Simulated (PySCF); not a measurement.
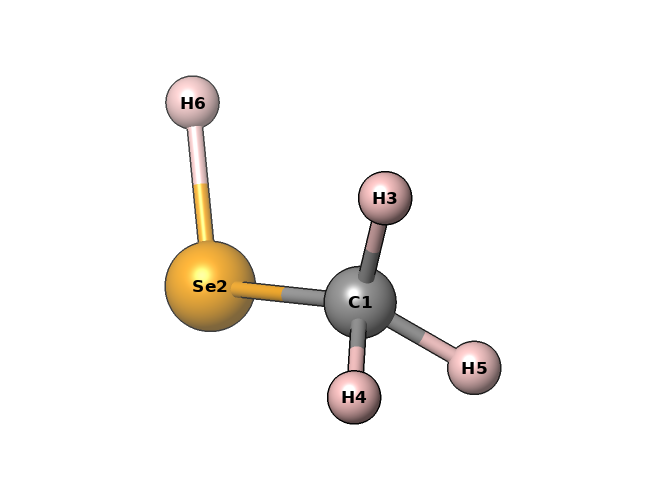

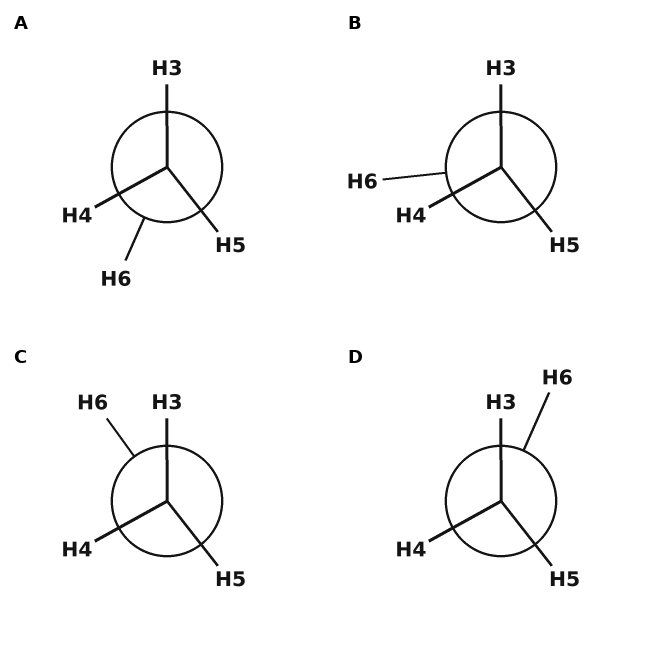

Distant atoms are faded towards the background colour. Bonds that would overlap in a projection are set slightly apart. Geometry: a frame of a GFN2-xTB molecular-dynamics simulation, not a minimum.

Which Newman projection shows the view along C1–Se2, with C1 in front?

Answer. D. The torsion angle H3–C1–Se2–H6 is 24°, synperiplanar.

Cost: the PBE0/pcSseg-1 NMR shielding run behind this (6 atoms in its input) took 7.7 s on one thread (processor not recorded).
